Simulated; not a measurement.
Molecular dynamics of CH$_{7}$AlO (part 1 of 4)

CH$_{7}$AlO, computed with RKS PBE0-D4/6-31G*.

It belongs to a series of runs on one base structure; here: dynamics from the highest image of the converged band. Figures and captions count atoms from 1; the log counts them from 0 in places.

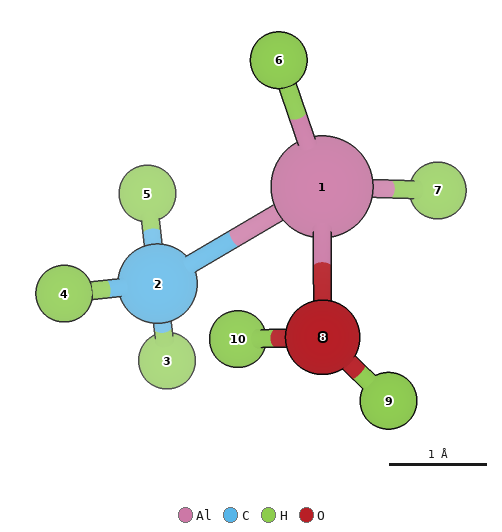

**Figure 1.** The structure as given in the input (ball-and-stick view, seen at a tilt; atoms are numbered from 1 in the order of the input). Sticks mark near contacts. Bond lengths as drawn: Al–C 2.14 Å, Al–H 1.59 to 1.60 Å, Al–O 1.89 Å, C–H 1.10 to 1.11 Å and H–O 0.97 to 1.21 Å.

## The input
```yaml
crystal:
  periodic: [false, false, false]
  atoms:
    - { symbol: Al, position_ang: [0.024793, -0.246658, 0.079897] }
    - { symbol: C, position_ang: [-0.040716, -0.167669, 2.215022] }
    - { symbol: H, position_ang: [-0.981029, -0.240206, 2.772447] }
    - { symbol: H, position_ang: [0.788943, -0.460148, 2.868137] }
    - { symbol: H, position_ang: [0.109145, 0.916226, 2.054993] }
    - { symbol: H, position_ang: [1.447285, 0.217028, -0.453242] }
    - { symbol: H, position_ang: [-1.360527, 0.285774, -0.506006] }
    - { symbol: O, position_ang: [-0.065118, -2.102752, 0.448785] }
    - { symbol: H, position_ang: [-0.923637, -2.520459, 0.285851] }
    - { symbol: H, position_ang: [-0.110038, -1.428436, 1.449515] }
basis:
  gaussian: { orbitals: "6-31G*" }
hamiltonian:
  xc: pbe0
  dispersion: d4
md:
  timestep: 0.5
  n_steps: 200
  ensemble: nve
  temperature: 100.0
  initial_velocities: maxwell_boltzmann
  seed: 10497
```

Machine: 1 thread of Intel Xeon @ 2.90GHz (Ice Lake), 32 GiB of memory available, shared host.

Launched with:
```bash
dft run input.yaml --threads 1 --pin off --max-ram 2048MiB --backend cpu --events-out ev --progress --plain --runs-dir out
```

## What the program printed
```
Engine: dft, x86_64-unknown-linux-gnu
Functional definition: PBE0
  parameter a = 0.25
  parameter kappa = 0.804
  parameter beta = 0.06672455060314922
  exchange = (1 - a)*pbe_x(kappa = kappa, mu = beta*pi^2/3) + a*exact_x
  correlation = pbe_c(beta = beta)
708 factors; integrals over basis functions are off by at most 5.3e-4 eV
mean field evaluation 1: about -9781.7432 eV, gradient 5.2e1 eV
mean field evaluation 2: about -9778.5896 eV, gradient 6.6e1 eV
mean field evaluation 4: about -9787.1163 eV, gradient 2.4e0 eV
mean field evaluation 8: about -9787.1414 eV, gradient 5.0e-2 eV
mean field -9787.14141742 eV, -359.6708131275 hartree, gradient 4.8e-5 eV, S^2 0.000000; 0 other end points of the search recorded, 0 dependent functions left out
the calculation of the forces begins
reference -9787.14144891 eV, -359.6708142846 hartree; 17, 17 occupied and 46, 46 virtual orbitals, 708 factors
md step     0: t =     0.00 fs  T =   100.0 K  F+E_penalty+E_count = -9787.25936784 eV  E_kin = 0.103408 eV  conserved = -9787.15595984 eV  (23 SCF iters)
these checks for a lower state are left out or cut short: starts, cluster_reference, orbital_swaps, neighbouring_geometries, increment
708 factors; integrals over basis functions are off by at most 5.3e-4 eV
mean field evaluation 16: about -9787.1384 eV, gradient 5.3e-1 eV
mean field -9787.13940316 eV, -359.6707391048 hartree, gradient 2.5e-5 eV, S^2 0.000000; 0 other end points of the search recorded, 0 dependent functions left out
the calculation of the forces begins
reference -9787.13943466 eV, -359.6707402625 hartree; 17, 17 occupied and 46, 46 virtual orbitals, 708 factors
md step     1: t =     0.50 fs  T =    98.1 K  F+E_penalty+E_count = -9787.25735422 eV  E_kin = 0.101431 eV  conserved = -9787.15592329 eV  (22 SCF iters)
[... from here on the SCF iterations and repeated set-up lines of each step are left out, up to the last step ...]
md step     2: t =     1.00 fs  T =    92.8 K  F+E_penalty+E_count = -9787.25176559 eV  E_kin = 0.095930 eV  conserved = -9787.15583522 eV  (22 SCF iters)
md step     3: t =     1.50 fs  T =    85.3 K  F+E_penalty+E_count = -9787.24396581 eV  E_kin = 0.088242 eV  conserved = -9787.15572399 eV  (22 SCF iters)
md step     4: t =     2.00 fs  T =    77.4 K  F+E_penalty+E_count = -9787.23568945 eV  E_kin = 0.080067 eV  conserved = -9787.15562293 eV  (22 SCF iters)
md step     5: t =     2.50 fs  T =    70.6 K  F+E_penalty+E_count = -9787.22852046 eV  E_kin = 0.072961 eV  conserved = -9787.15555924 eV  (22 SCF iters)
md step     6: t =     3.00 fs  T =    65.7 K  F+E_penalty+E_count = -9787.22346755 eV  E_kin = 0.067922 eV  conserved = -9787.15554510 eV  (22 SCF iters)
md step     7: t =     3.50 fs  T =    63.0 K  F+E_penalty+E_count = -9787.22076573 eV  E_kin = 0.065189 eV  conserved = -9787.15557646 eV  (22 SCF iters)
md step     8: t =     4.00 fs  T =    62.2 K  F+E_penalty+E_count = -9787.21993691 eV  E_kin = 0.064301 eV  conserved = -9787.15563635 eV  (22 SCF iters)
md step     9: t =     4.50 fs  T =    62.2 K  F+E_penalty+E_count = -9787.22005667 eV  E_kin = 0.064355 eV  conserved = -9787.15570134 eV  (22 SCF iters)
md step    10: t =     5.00 fs  T =    62.3 K  F+E_penalty+E_count = -9787.22012116 eV  E_kin = 0.064372 eV  conserved = -9787.15574913 eV  (22 SCF iters)
md step    11: t =     5.50 fs  T =    61.5 K  F+E_penalty+E_count = -9787.21939767 eV  E_kin = 0.063633 eV  conserved = -9787.15576445 eV  (22 SCF iters)
md step    12: t =     6.00 fs  T =    59.9 K  F+E_penalty+E_count = -9787.21766316 eV  E_kin = 0.061920 eV  conserved = -9787.15574309 eV  (21 SCF iters)
md step    13: t =     6.50 fs  T =    57.6 K  F+E_penalty+E_count = -9787.21526565 eV  E_kin = 0.059572 eV  conserved = -9787.15569357 eV  (22 SCF iters)
md step    14: t =     7.00 fs  T =    55.5 K  F+E_penalty+E_count = -9787.21298406 eV  E_kin = 0.057349 eV  conserved = -9787.15563540 eV  (22 SCF iters)
md step    15: t =     7.50 fs  T =    54.3 K  F+E_penalty+E_count = -9787.21172092 eV  E_kin = 0.056128 eV  conserved = -9787.15559247 eV  (22 SCF iters)
md step    16: t =     8.00 fs  T =    54.7 K  F+E_penalty+E_count = -9787.21213429 eV  E_kin = 0.056552 eV  conserved = -9787.15558272 eV  (22 SCF iters)
md step    17: t =     8.50 fs  T =    56.8 K  F+E_penalty+E_count = -9787.21436343 eV  E_kin = 0.058754 eV  conserved = -9787.15560970 eV  (22 SCF iters)
md step    18: t =     9.00 fs  T =    60.3 K  F+E_penalty+E_count = -9787.21797817 eV  E_kin = 0.062318 eV  conserved = -9787.15566050 eV  (23 SCF iters)
md step    19: t =     9.50 fs  T =    64.3 K  F+E_penalty+E_count = -9787.22218242 eV  E_kin = 0.066472 eV  conserved = -9787.15571085 eV  (23 SCF iters)
md step    20: t =    10.00 fs  T =    68.1 K  F+E_penalty+E_count = -9787.22618377 eV  E_kin = 0.070447 eV  conserved = -9787.15573704 eV  (25 SCF iters)
md step    21: t =    10.50 fs  T =    71.4 K  F+E_penalty+E_count = -9787.22956641 eV  E_kin = 0.073843 eV  conserved = -9787.15572389 eV  (23 SCF iters)
md step    22: t =    11.00 fs  T =    74.3 K  F+E_penalty+E_count = -9787.23253311 eV  E_kin = 0.076864 eV  conserved = -9787.15566885 eV  (25 SCF iters)
md step    23: t =    11.50 fs  T =    77.7 K  F+E_penalty+E_count = -9787.23595173 eV  E_kin = 0.080371 eV  conserved = -9787.15558113 eV  (25 SCF iters)
md step    24: t =    12.00 fs  T =    82.9 K  F+E_penalty+E_count = -9787.24121605 eV  E_kin = 0.085738 eV  conserved = -9787.15547845 eV  (25 SCF iters)
md step    25: t =    12.50 fs  T =    91.5 K  F+E_penalty+E_count = -9787.24997119 eV  E_kin = 0.094588 eV  conserved = -9787.15538311 eV  (24 SCF iters)
md step    26: t =    13.00 fs  T =   104.9 K  F+E_penalty+E_count = -9787.26376911 eV  E_kin = 0.108451 eV  conserved = -9787.15531761 eV  (24 SCF iters)
md step    27: t =    13.50 fs  T =   124.2 K  F+E_penalty+E_count = -9787.28372369 eV  E_kin = 0.128423 eV  conserved = -9787.15530105 eV  (24 SCF iters)
md step    28: t =    14.00 fs  T =   149.8 K  F+E_penalty+E_count = -9787.31022370 eV  E_kin = 0.154876 eV  conserved = -9787.15534802 eV  (24 SCF iters)
md step    29: t =    14.50 fs  T =   181.1 K  F+E_penalty+E_count = -9787.34273022 eV  E_kin = 0.187261 eV  conserved = -9787.15546912 eV  (24 SCF iters)
md step    30: t =    15.00 fs  T =   216.6 K  F+E_penalty+E_count = -9787.37965043 eV  E_kin = 0.223977 eV  conserved = -9787.15567331 eV  (24 SCF iters)
md step    31: t =    15.50 fs  T =   253.7 K  F+E_penalty+E_count = -9787.41826304 eV  E_kin = 0.262298 eV  conserved = -9787.15596531 eV  (24 SCF iters)
md step    32: t =    16.00 fs  T =   288.6 K  F+E_penalty+E_count = -9787.45472485 eV  E_kin = 0.298388 eV  conserved = -9787.15633652 eV  (24 SCF iters)
md step    33: t =    16.50 fs  T =   316.8 K  F+E_penalty+E_count = -9787.48430645 eV  E_kin = 0.327565 eV  conserved = -9787.15674149 eV  (24 SCF iters)
md step    34: t =    17.00 fs  T =   333.7 K  F+E_penalty+E_count = -9787.50218581 eV  E_kin = 0.345119 eV  conserved = -9787.15706720 eV  (24 SCF iters)
md step    35: t =    17.50 fs  T =   336.6 K  F+E_penalty+E_count = -9787.50520064 eV  E_kin = 0.348076 eV  conserved = -9787.15712437 eV  (24 SCF iters)
md step    36: t =    18.00 fs  T =   326.7 K  F+E_penalty+E_count = -9787.49457514 eV  E_kin = 0.337854 eV  conserved = -9787.15672090 eV  (24 SCF iters)
md step    37: t =    18.50 fs  T =   312.0 K  F+E_penalty+E_count = -9787.47843021 eV  E_kin = 0.322582 eV  conserved = -9787.15584787 eV  (24 SCF iters)
md step    38: t =    19.00 fs  T =   306.1 K  F+E_penalty+E_count = -9787.47139190 eV  E_kin = 0.316532 eV  conserved = -9787.15486035 eV  (24 SCF iters)
md step    39: t =    19.50 fs  T =   323.6 K  F+E_penalty+E_count = -9787.48896872 eV  E_kin = 0.334594 eV  conserved = -9787.15437510 eV  (24 SCF iters)
md step    40: t =    20.00 fs  T =   371.1 K  F+E_penalty+E_count = -9787.53852046 eV  E_kin = 0.383729 eV  conserved = -9787.15479180 eV  (24 SCF iters)
md step    41: t =    20.50 fs  T =   442.6 K  F+E_penalty+E_count = -9787.61362259 eV  E_kin = 0.457727 eV  conserved = -9787.15589522 eV  (24 SCF iters, 3 dispersion substeps)
md step    42: t =    21.00 fs  T =   522.4 K  F+E_penalty+E_count = -9787.69724612 eV  E_kin = 0.540204 eV  conserved = -9787.15704216 eV  (24 SCF iters, 3 dispersion substeps)
md step    43: t =    21.50 fs  T =   593.2 K  F+E_penalty+E_count = -9787.77117021 eV  E_kin = 0.613466 eV  conserved = -9787.15770408 eV  (24 SCF iters, 3 dispersion substeps)
md step    44: t =    22.00 fs  T =   644.3 K  F+E_penalty+E_count = -9787.82404788 eV  E_kin = 0.666287 eV  conserved = -9787.15776093 eV  (24 SCF iters, 3 dispersion substeps)
md step    45: t =    22.50 fs  T =   673.3 K  F+E_penalty+E_count = -9787.85367557 eV  E_kin = 0.696278 eV  conserved = -9787.15739791 eV  (24 SCF iters, 3 dispersion substeps)
md step    46: t =    23.00 fs  T =   684.4 K  F+E_penalty+E_count = -9787.86459632 eV  E_kin = 0.707725 eV  conserved = -9787.15687181 eV  (24 SCF iters, 3 dispersion substeps)
md step    47: t =    23.50 fs  T =   684.6 K  F+E_penalty+E_count = -9787.86433584 eV  E_kin = 0.707970 eV  conserved = -9787.15636574 eV  (23 SCF iters, 3 dispersion substeps)
md step    48: t =    24.00 fs  T =   681.4 K  F+E_penalty+E_count = -9787.86053177 eV  E_kin = 0.704573 eV  conserved = -9787.15595890 eV  (24 SCF iters, 3 dispersion substeps)
md step    49: t =    24.50 fs  T =   680.7 K  F+E_penalty+E_count = -9787.85954688 eV  E_kin = 0.703887 eV  conserved = -9787.15566024 eV  (24 SCF iters, 3 dispersion substeps)
md step    50: t =    25.00 fs  T =   687.3 K  F+E_penalty+E_count = -9787.86617341 eV  E_kin = 0.710722 eV  conserved = -9787.15545178 eV  (24 SCF iters, 3 dispersion substeps)
md step    51: t =    25.50 fs  T =   704.5 K  F+E_penalty+E_count = -9787.88379696 eV  E_kin = 0.728474 eV  conserved = -9787.15532276 eV  (23 SCF iters, 3 dispersion substeps)
md step    52: t =    26.00 fs  T =   734.2 K  F+E_penalty+E_count = -9787.91450524 eV  E_kin = 0.759218 eV  conserved = -9787.15528735 eV  (24 SCF iters, 3 dispersion substeps)
md step    53: t =    26.50 fs  T =   777.0 K  F+E_penalty+E_count = -9787.95885959 eV  E_kin = 0.803471 eV  conserved = -9787.15538831 eV  (24 SCF iters, 3 dispersion substeps)
md step    54: t =    27.00 fs  T =   831.3 K  F+E_penalty+E_count = -9788.01527469 eV  E_kin = 0.859589 eV  conserved = -9787.15568557 eV  (24 SCF iters, 3 dispersion substeps)
md step    55: t =    27.50 fs  T =   892.5 K  F+E_penalty+E_count = -9788.07918787 eV  E_kin = 0.922961 eV  conserved = -9787.15622672 eV  (24 SCF iters, 3 dispersion substeps)
md step    56: t =    28.00 fs  T =   953.0 K  F+E_penalty+E_count = -9788.14248515 eV  E_kin = 0.985491 eV  conserved = -9787.15699410 eV  (25 SCF iters, 3 dispersion substeps)
md step    57: t =    28.50 fs  T =  1002.0 K  F+E_penalty+E_count = -9788.19399130 eV  E_kin = 1.036158 eV  conserved = -9787.15783373 eV  (24 SCF iters, 3 dispersion substeps)
md step    58: t =    29.00 fs  T =  1028.6 K  F+E_penalty+E_count = -9788.22204335 eV  E_kin = 1.063636 eV  conserved = -9787.15840760 eV  (24 SCF iters, 3 dispersion substeps)
md step    59: t =    29.50 fs  T =  1026.4 K  F+E_penalty+E_count = -9788.21968584 eV  E_kin = 1.061414 eV  conserved = -9787.15827153 eV  (24 SCF iters, 3 dispersion substeps)
md step    60: t =    30.00 fs  T =   999.8 K  F+E_penalty+E_count = -9788.19103914 eV  E_kin = 1.033852 eV  conserved = -9787.15718683 eV  (24 SCF iters, 3 dispersion substeps)
md step    61: t =    30.50 fs  T =   965.7 K  F+E_penalty+E_count = -9788.15411514 eV  E_kin = 0.998566 eV  conserved = -9787.15554901 eV  (24 SCF iters, 3 dispersion substeps)
md step    62: t =    31.00 fs  T =   947.6 K  F+E_penalty+E_count = -9788.13425292 eV  E_kin = 0.979858 eV  conserved = -9787.15439539 eV  (24 SCF iters, 3 dispersion substeps)
md step    63: t =    31.50 fs  T =   961.5 K  F+E_penalty+E_count = -9788.14884114 eV  E_kin = 0.994255 eV  conserved = -9787.15458582 eV  (24 SCF iters, 3 dispersion substeps)
md step    64: t =    32.00 fs  T =  1004.9 K  F+E_penalty+E_count = -9788.19506616 eV  E_kin = 1.039137 eV  conserved = -9787.15592927 eV  (24 SCF iters, 3 dispersion substeps)
md step    65: t =    32.50 fs  T =  1059.0 K  F+E_penalty+E_count = -9788.25256212 eV  E_kin = 1.095137 eV  conserved = -9787.15742465 eV  (24 SCF iters, 3 dispersion substeps)
md step    66: t =    33.00 fs  T =  1102.0 K  F+E_penalty+E_count = -9788.29778705 eV  E_kin = 1.139537 eV  conserved = -9787.15824993 eV  (24 SCF iters, 3 dispersion substeps)
md step    67: t =    33.50 fs  T =  1120.1 K  F+E_penalty+E_count = -9788.31650808 eV  E_kin = 1.158250 eV  conserved = -9787.15825786 eV  (24 SCF iters, 3 dispersion substeps)
md step    68: t =    34.00 fs  T =  1111.2 K  F+E_penalty+E_count = -9788.30684361 eV  E_kin = 1.149108 eV  conserved = -9787.15773542 eV  (24 SCF iters, 3 dispersion substeps)
md step    69: t =    34.50 fs  T =  1081.7 K  F+E_penalty+E_count = -9788.27556539 eV  E_kin = 1.118547 eV  conserved = -9787.15701797 eV  (24 SCF iters, 3 dispersion substeps)
md step    70: t =    35.00 fs  T =  1041.3 K  F+E_penalty+E_count = -9788.23313687 eV  E_kin = 1.076822 eV  conserved = -9787.15631508 eV  (24 SCF iters, 3 dispersion substeps)
md step    71: t =    35.50 fs  T =  1000.5 K  F+E_penalty+E_count = -9788.19031615 eV  E_kin = 1.034596 eV  conserved = -9787.15571993 eV  (24 SCF iters, 3 dispersion substeps)
md step    72: t =    36.00 fs  T =   968.2 K  F+E_penalty+E_count = -9788.15645214 eV  E_kin = 1.001180 eV  conserved = -9787.15527252 eV  (24 SCF iters, 3 dispersion substeps)
md step    73: t =    36.50 fs  T =   951.2 K  F+E_penalty+E_count = -9788.13864953 eV  E_kin = 0.983644 eV  conserved = -9787.15500515 eV  (24 SCF iters, 3 dispersion substeps)
md step    74: t =    37.00 fs  T =   953.7 K  F+E_penalty+E_count = -9788.14113881 eV  E_kin = 0.986181 eV  conserved = -9787.15495826 eV  (23 SCF iters, 3 dispersion substeps)
md step    75: t =    37.50 fs  T =   976.2 K  F+E_penalty+E_count = -9788.16460677 eV  E_kin = 1.009431 eV  conserved = -9787.15517546 eV  (23 SCF iters, 3 dispersion substeps)
md step    76: t =    38.00 fs  T =  1015.3 K  F+E_penalty+E_count = -9788.20556525 eV  E_kin = 1.049882 eV  conserved = -9787.15568310 eV  (24 SCF iters, 3 dispersion substeps)
md step    77: t =    38.50 fs  T =  1063.4 K  F+E_penalty+E_count = -9788.25607858 eV  E_kin = 1.099625 eV  conserved = -9787.15645328 eV  (24 SCF iters, 3 dispersion substeps)
md step    78: t =    39.00 fs  T =  1109.3 K  F+E_penalty+E_count = -9788.30442262 eV  E_kin = 1.147073 eV  conserved = -9787.15734924 eV  (24 SCF iters, 3 dispersion substeps)
md step    79: t =    39.50 fs  T =  1140.5 K  F+E_penalty+E_count = -9788.33746621 eV  E_kin = 1.179390 eV  conserved = -9787.15807595 eV  (24 SCF iters, 3 dispersion substeps)
md step    80: t =    40.00 fs  T =  1148.0 K  F+E_penalty+E_count = -9788.34535404 eV  E_kin = 1.187137 eV  conserved = -9787.15821668 eV  (24 SCF iters, 3 dispersion substeps)
md step    81: t =    40.50 fs  T =  1131.6 K  F+E_penalty+E_count = -9788.32766295 eV  E_kin = 1.170197 eV  conserved = -9787.15746610 eV  (24 SCF iters, 3 dispersion substeps)
md step    82: t =    41.00 fs  T =  1103.7 K  F+E_penalty+E_count = -9788.29737277 eV  E_kin = 1.141348 eV  conserved = -9787.15602462 eV  (24 SCF iters, 3 dispersion substeps)
md step    83: t =    41.50 fs  T =  1085.4 K  F+E_penalty+E_count = -9788.27711079 eV  E_kin = 1.122362 eV  conserved = -9787.15474838 eV  (25 SCF iters, 3 dispersion substeps)
md step    84: t =    42.00 fs  T =  1094.4 K  F+E_penalty+E_count = -9788.28625636 eV  E_kin = 1.131698 eV  conserved = -9787.15455856 eV  (24 SCF iters, 3 dispersion substeps)
md step    85: t =    42.50 fs  T =  1133.5 K  F+E_penalty+E_count = -9788.32767159 eV  E_kin = 1.172132 eV  conserved = -9787.15553997 eV  (24 SCF iters, 3 dispersion substeps)
md step    86: t =    43.00 fs  T =  1189.0 K  F+E_penalty+E_count = -9788.38644234 eV  E_kin = 1.229554 eV  conserved = -9787.15688852 eV  (24 SCF iters, 3 dispersion substeps)
md step    87: t =    43.50 fs  T =  1241.3 K  F+E_penalty+E_count = -9788.44134432 eV  E_kin = 1.283572 eV  conserved = -9787.15777220 eV  (24 SCF iters, 3 dispersion substeps)
md step    88: t =    44.00 fs  T =  1275.9 K  F+E_penalty+E_count = -9788.47728932 eV  E_kin = 1.319338 eV  conserved = -9787.15795159 eV  (24 SCF iters, 3 dispersion substeps)
md step    89: t =    44.50 fs  T =  1288.1 K  F+E_penalty+E_count = -9788.48965293 eV  E_kin = 1.332001 eV  conserved = -9787.15765163 eV  (23 SCF iters, 3 dispersion substeps)
md step    90: t =    45.00 fs  T =  1280.8 K  F+E_penalty+E_count = -9788.48159114 eV  E_kin = 1.324422 eV  conserved = -9787.15716925 eV  (24 SCF iters, 3 dispersion substeps)
md step    91: t =    45.50 fs  T =  1260.1 K  F+E_penalty+E_count = -9788.45975767 eV  E_kin = 1.303086 eV  conserved = -9787.15667121 eV  (24 SCF iters, 3 dispersion substeps)
md step    92: t =    46.00 fs  T =  1233.4 K  F+E_penalty+E_count = -9788.43160025 eV  E_kin = 1.275392 eV  conserved = -9787.15620778 eV  (24 SCF iters, 3 dispersion substeps)
md step    93: t =    46.50 fs  T =  1207.4 K  F+E_penalty+E_count = -9788.40432561 eV  E_kin = 1.248532 eV  conserved = -9787.15579377 eV  (24 SCF iters, 3 dispersion substeps)
md step    94: t =    47.00 fs  T =  1188.5 K  F+E_penalty+E_count = -9788.38446525 eV  E_kin = 1.229005 eV  conserved = -9787.15546069 eV  (24 SCF iters, 3 dispersion substeps)
md step    95: t =    47.50 fs  T =  1181.7 K  F+E_penalty+E_count = -9788.37727009 eV  E_kin = 1.222001 eV  conserved = -9787.15526885 eV  (24 SCF iters, 3 dispersion substeps)
md step    96: t =    48.00 fs  T =  1189.9 K  F+E_penalty+E_count = -9788.38575118 eV  E_kin = 1.230468 eV  conserved = -9787.15528311 eV  (22 SCF iters, 3 dispersion substeps)
md step    97: t =    48.50 fs  T =  1212.7 K  F+E_penalty+E_count = -9788.40961799 eV  E_kin = 1.254055 eV  conserved = -9787.15556279 eV  (23 SCF iters, 3 dispersion substeps)
md step    98: t =    49.00 fs  T =  1245.9 K  F+E_penalty+E_count = -9788.44444752 eV  E_kin = 1.288326 eV  conserved = -9787.15612182 eV  (24 SCF iters, 3 dispersion substeps)
md step    99: t =    49.50 fs  T =  1281.1 K  F+E_penalty+E_count = -9788.48160848 eV  E_kin = 1.324718 eV  conserved = -9787.15689065 eV  (24 SCF iters, 3 dispersion substeps)
md step   100: t =    50.00 fs  T =  1307.3 K  F+E_penalty+E_count = -9788.50953662 eV  E_kin = 1.351863 eV  conserved = -9787.15767350 eV  (24 SCF iters, 3 dispersion substeps)
md step   101: t =    50.50 fs  T =  1314.0 K  F+E_penalty+E_count = -9788.51693245 eV  E_kin = 1.358789 eV  conserved = -9787.15814331 eV  (24 SCF iters, 3 dispersion substeps)
```

Cost: the PBE0-D4/6-31G* dynamics run behind this (10 atoms in its input) took 5.9 min on one thread of Intel Xeon Platinum 8375C (Ice Lake). The machine was shared, and the program was a development build.
